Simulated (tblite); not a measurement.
Geometry relaxation of GeNH3Cl (part 1 of 2)

- system: GeNH3Cl, multiplicity 2
- method: GFN2-xTB geometry optimisation, gas phase (tblite 0.8.0)

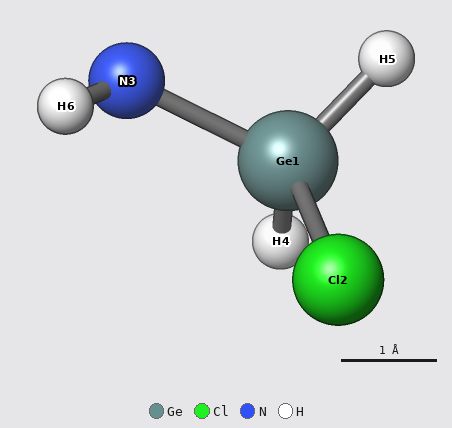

**Figure 1.** The input geometry (ball-and-stick view, seen at a tilt; atoms are numbered from 1 in the order of the input). Sticks mark near contacts. Bond lengths as drawn: Cl–Ge 2.21 Å, Ge–H 1.49 to 1.50 Å, Ge–N 1.92 Å and H–N 1.05 Å.

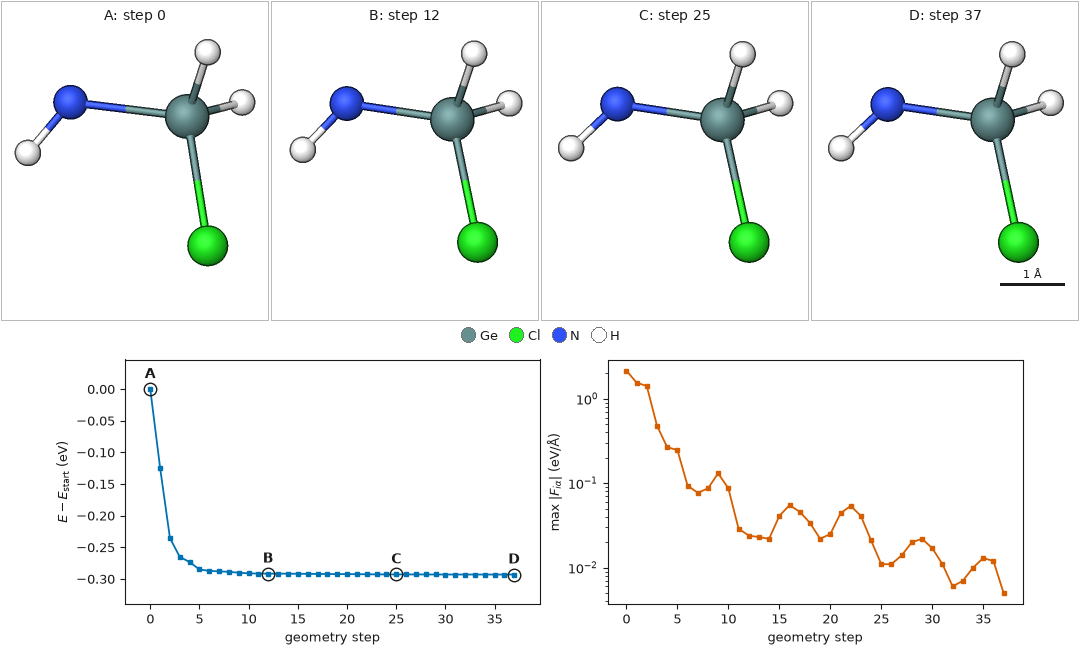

**Figure 2.** Frames of the relaxation (ball-and-stick view, seen at a tilt) above the curves, on which the letters mark them (steps are counted from 0).

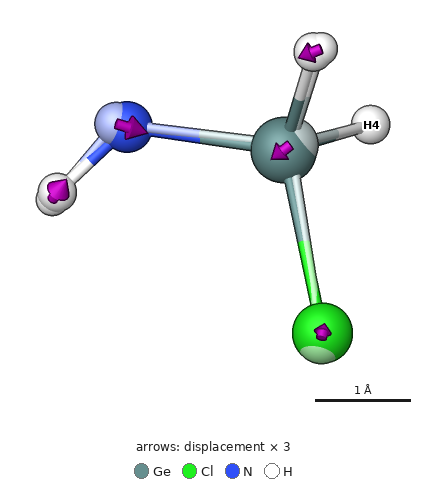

**Figure 3.** Start (faint) and end (solid) with the displacements as pink arrows, magnified 3 times (ball-and-stick view, seen at a tilt). The two geometries are laid on each other by the best rigid fit. After 37 geometry steps the energy has fallen by 0.293 eV. Largest force component: 2.2 eV/Å at the start, 0.005 eV/Å at the end. The largest moves after the best rigid fit, 0.12 Å, are those of N3 and H6. Largest moves by element: N 0.12 Å, H 0.12 Å, Ge 0.09 Å, Cl 0.06 Å. Distances before and after: Ge1–N3 1.917 → 1.749 Å, Ge1–Cl2 2.208 → 2.116 Å, N3–H6 1.045 → 1.008 Å, Ge1–H4 1.491 → 1.511 Å. Among the angles that change: Cl2–Ge1–N3 110.1° → 114.8°, H4–Ge1–H5 110.1° → 107.3°, Ge1–N3–H6 123.0° → 125.5°. (Atoms are counted from 1 in the order of the input.)

The input that produced these results follows, with the program's output.

Input:
```
{"job": {"kind": "relax", "xc": "GFN2-xTB", "basis": "xTB"}, "charge": 0, "multiplicity": 2}
Ge     1.858657    -0.529958    -0.757844
Cl     1.413273    -2.679853    -0.525720
N      2.244867     0.250390     0.950143
H      0.681712     0.165713    -1.353827
H      3.063129    -0.357431    -1.642567
H      2.066334    -0.241620     1.854641
```

The first line tells a small driver script what to run in tblite; the rest is the geometry in Å.

Run as:
```bash
OMP_NUM_THREADS=1 python <driver script> task.json out
```

Output:
```
step      E/eV     max force
  0    -295.86219    2.205
  1    -295.98640    1.578
  2    -296.09744    1.491
  3    -296.12723    0.492
  4    -296.13534    0.315
  5    -296.14713    0.261
  6    -296.14925    0.104
  7    -296.15014    0.086
  8    -296.15081    0.091
  9    -296.15229    0.144
 10    -296.15320    0.106
 11    -296.15357    0.039
 12    -296.15366    0.029
 13    -296.15371    0.027
 14    -296.15378    0.035
 15    -296.15388    0.050
 16    -296.15404    0.064
 17    -296.15421    0.061
 18    -296.15432    0.040
 19    -296.15438    0.024
 20    -296.15444    0.026
 21    -296.15453    0.046
 22    -296.15467    0.063
 23    -296.15482    0.056
 24    -296.15490    0.026
 25    -296.15492    0.012
 26    -296.15493    0.011
 27    -296.15494    0.017
 28    -296.15497    0.027
 29    -296.15502    0.033
 30    -296.15506    0.026
 31    -296.15508    0.013
 32    -296.15508    0.009
 33    -296.15509    0.010
 34    -296.15510    0.011
 35    -296.15511    0.015
 36    -296.15512    0.012
 37    -296.15513    0.006
```

Trajectory as extended XYZ (Å, eV, eV/Å), 38 frames, from step=0 to step=37:
```
6
Properties=species:S:1:pos:R:3:forces:R:3 step=0 energy=-295.86219
Ge    1.8587   -0.5300   -0.7578    0.3950  -0.2260   2.1580
Cl    1.4133   -2.6799   -0.5257    0.1830   0.9480  -0.1270
N     2.2449    0.2504    0.9501   -0.5470  -1.2120  -0.8630
H     0.6817    0.1657   -1.3538   -0.2310   0.0860  -0.0400
H     3.0631   -0.3574   -1.6426    0.0480  -0.0240   0.0640
H     2.0663   -0.2416    1.8546    0.1520   0.4280  -1.1920
6
Properties=species:S:1:pos:R:3:forces:R:3 step=1 energy=-295.98640
Ge    1.8643   -0.5332   -0.7270    0.2590  -0.0570   1.5560
Cl    1.4159   -2.6663   -0.5275    0.1500   0.7650  -0.0850
N     2.2370    0.2331    0.9378   -0.3970  -0.8460  -1.0070
H     0.6784    0.1669   -1.3544   -0.0080  -0.0270   0.0860
H     3.0638   -0.3578   -1.6416   -0.0760  -0.0290   0.1810
H     2.0685   -0.2355    1.8376    0.0720   0.1940  -0.7310
6
Properties=species:S:1:pos:R:3:forces:R:3 step=2 energy=-296.09744
Ge    1.8801   -0.5374   -0.6330   -0.2600  -0.3820  -1.4170
Cl    1.4248   -2.6207   -0.5327    0.0160   0.1230  -0.0060
N     2.2131    0.1817    0.8798    0.1680   0.4540   0.7570
H     0.6767    0.1660   -1.3501    0.3750  -0.1820   0.3000
H     3.0601   -0.3594   -1.6317   -0.3220  -0.0090   0.4050
H     2.0731   -0.2229    1.7925    0.0230  -0.0040  -0.0390
6
Properties=species:S:1:pos:R:3:forces:R:3 step=3 energy=-296.12723
Ge    1.8738   -0.5398   -0.6692   -0.0080  -0.0070   0.0510
Cl    1.4228   -2.6309   -0.5315    0.0500   0.2790  -0.0210
N     2.2206    0.1986    0.9010   -0.0680  -0.0700  -0.4820
H     0.6806    0.1645   -1.3484    0.2260  -0.1240   0.2170
H     3.0580   -0.3591   -1.6305   -0.1940  -0.0160   0.2950
H     2.0722   -0.2261    1.8034   -0.0060  -0.0620  -0.0600
6
Properties=species:S:1:pos:R:3:forces:R:3 step=4 energy=-296.13534
Ge    1.8742   -0.5412   -0.6658   -0.0390  -0.0260  -0.1070
Cl    1.4239   -2.6246   -0.5321    0.0320   0.1910  -0.0160
N     2.2186    0.1955    0.8939   -0.0400  -0.0160  -0.2450
H     0.6838    0.1628   -1.3451    0.2060  -0.1100   0.2020
H     3.0550   -0.3594   -1.6257   -0.1660  -0.0100   0.2670
H     2.0725   -0.2259    1.7995    0.0070  -0.0300  -0.1010
6
Properties=species:S:1:pos:R:3:forces:R:3 step=5 energy=-296.14713
Ge    1.8733   -0.5455   -0.6652   -0.0730  -0.0340  -0.2480
Cl    1.4269   -2.6078   -0.5337   -0.0210  -0.0510  -0.0050
N     2.2141    0.1897    0.8779    0.0170   0.1030   0.1190
H     0.6954    0.1564   -1.3330    0.0760  -0.0330   0.1140
H     3.0446   -0.3601   -1.6090   -0.0190   0.0130   0.1300
H     2.0737   -0.2254    1.7878    0.0200   0.0020  -0.1110
6
Properties=species:S:1:pos:R:3:forces:R:3 step=6 energy=-296.14925
Ge    1.8718   -0.5467   -0.6699   -0.0440  -0.0150  -0.0930
Cl    1.4271   -2.6054   -0.5340   -0.0290  -0.0870  -0.0040
N     2.2137    0.1909    0.8758    0.0070   0.0790   0.0550
H     0.6994    0.1544   -1.3285    0.0020   0.0070   0.0670
H     3.0419   -0.3601   -1.6033    0.0460   0.0190   0.0700
H     2.0741   -0.2258    1.7847    0.0180  -0.0030  -0.0940
6
Properties=species:S:1:pos:R:3:forces:R:3 step=7 energy=-296.15014
Ge    1.8704   -0.5473   -0.6735   -0.0110  -0.0100   0.0350
Cl    1.4266   -2.6063   -0.5342   -0.0270  -0.0770  -0.0060
N     2.2137    0.1931    0.8753   -0.0060   0.0520  -0.0410
H     0.7010    0.1537   -1.3254   -0.0440   0.0310   0.0360
H     3.0418   -0.3597   -1.5996    0.0750   0.0200   0.0390
H     2.0745   -0.2263    1.7822    0.0140  -0.0150  -0.0630
6
Properties=species:S:1:pos:R:3:forces:R:3 step=8 energy=-296.15081
Ge    1.8693   -0.5479   -0.6750    0.0110  -0.0170   0.0870
Cl    1.4258   -2.6082   -0.5345   -0.0220  -0.0580  -0.0070
N     2.2136    0.1954    0.8742   -0.0140   0.0360  -0.0820
H     0.7011    0.1539   -1.3228   -0.0640   0.0400   0.0170
H     3.0431   -0.3591   -1.5966    0.0770   0.0180   0.0260
H     2.0750   -0.2269    1.7795    0.0120  -0.0190  -0.0410
6
Properties=species:S:1:pos:R:3:forces:R:3 step=9 energy=-296.15229
Ge    1.8670   -0.5501   -0.6768    0.0460  -0.0360   0.1310
Cl    1.4233   -2.6141   -0.5353   -0.0110  -0.0070  -0.0110
N     2.2129    0.2018    0.8700   -0.0260   0.0060  -0.1130
H     0.7000    0.1553   -1.3159   -0.0830   0.0450  -0.0150
H     3.0481   -0.3571   -1.5884    0.0600   0.0100   0.0070
H     2.0767   -0.2286    1.7712    0.0140  -0.0180   0.0020
6
Properties=species:S:1:pos:R:3:forces:R:3 step=10 energy=-296.15320
Ge    1.8660   -0.5525   -0.6761    0.0460  -0.0410   0.0870
Cl    1.4213   -2.6187   -0.5362   -0.0030   0.0230  -0.0120
N     2.2118    0.2067    0.8657   -0.0280  -0.0060  -0.0750
H     0.6976    0.1571   -1.3110   -0.0640   0.0300  -0.0240
H     3.0529   -0.3555   -1.5820    0.0300   0.0010   0.0030
H     2.0783   -0.2299    1.7644    0.0190  -0.0060   0.0220
6
Properties=species:S:1:pos:R:3:forces:R:3 step=11 energy=-296.15357
Ge    1.8663   -0.5544   -0.6745    0.0210  -0.0290   0.0140
Cl    1.4203   -2.6204   -0.5368   -0.0020   0.0240  -0.0110
N     2.2108    0.2086    0.8632   -0.0230  -0.0040  -0.0160
H     0.6954    0.1584   -1.3092   -0.0280   0.0080  -0.0150
H     3.0557   -0.3547   -1.5792    0.0090  -0.0040   0.0060
H     2.0795   -0.2303    1.7612    0.0230   0.0050   0.0220
6
Properties=species:S:1:pos:R:3:forces:R:3 step=12 energy=-296.15366
Ge    1.8668   -0.5552   -0.6738    0.0030  -0.0140  -0.0150
Cl    1.4201   -2.6200   -0.5371   -0.0040   0.0130  -0.0100
N     2.2102    0.2086    0.8627   -0.0200  -0.0010   0.0090
H     0.6945    0.1588   -1.3094   -0.0080  -0.0030  -0.0060
H     3.0562   -0.3547   -1.5789    0.0050  -0.0040   0.0080
H     2.0801   -0.2302    1.7613    0.0240   0.0100   0.0150
6
Properties=species:S:1:pos:R:3:forces:R:3 step=13 energy=-296.15371
Ge    1.8672   -0.5558   -0.6736   -0.0080   0.0010  -0.0230
Cl    1.4201   -2.6195   -0.5374   -0.0050   0.0010  -0.0100
N     2.2095    0.2084    0.8627   -0.0190  -0.0010   0.0150
H     0.6940    0.1588   -1.3098    0.0040  -0.0090   0.0000
H     3.0565   -0.3548   -1.5789    0.0050  -0.0040   0.0080
H     2.0808   -0.2299    1.7618    0.0230   0.0110   0.0090
6
Properties=species:S:1:pos:R:3:forces:R:3 step=14 energy=-296.15378
Ge    1.8674   -0.5565   -0.6739   -0.0190   0.0210  -0.0200
Cl    1.4198   -2.6189   -0.5380   -0.0070  -0.0120  -0.0090
N     2.2082    0.2083    0.8627   -0.0170  -0.0020   0.0140
H     0.6933    0.1587   -1.3101    0.0150  -0.0150   0.0050
H     3.0570   -0.3550   -1.5783    0.0060  -0.0030   0.0060
H     2.0823   -0.2294    1.7626    0.0220   0.0110   0.0030
6
Properties=species:S:1:pos:R:3:forces:R:3 step=15 energy=-296.15388
Ge    1.8675   -0.5574   -0.6747   -0.0270   0.0410  -0.0070
Cl    1.4191   -2.6184   -0.5393   -0.0080  -0.0250  -0.0070
N     2.2057    0.2084    0.8625   -0.0160  -0.0050   0.0070
H     0.6924    0.1584   -1.3103    0.0240  -0.0180   0.0060
H     3.0582   -0.3553   -1.5770    0.0070  -0.0020   0.0030
H     2.0851   -0.2284    1.7636    0.0200   0.0090  -0.0010
6
Properties=species:S:1:pos:R:3:forces:R:3 step=16 energy=-296.15404
Ge    1.8669   -0.5582   -0.6760   -0.0300   0.0550   0.0150
Cl    1.4177   -2.6182   -0.5416   -0.0080  -0.0350  -0.0070
N     2.2013    0.2087    0.8621   -0.0120  -0.0070  -0.0050
H     0.6914    0.1576   -1.3101    0.0290  -0.0170   0.0020
H     3.0605   -0.3558   -1.5745    0.0050  -0.0010   0.0000
H     2.0902   -0.2268    1.7649    0.0160   0.0050  -0.0060
```

The GFN2-xTB geometry optimisation behind this (6 atoms in its input) took 0.54 s on one thread of Arm Neoverse N1. The host was shared, so the time is rough.
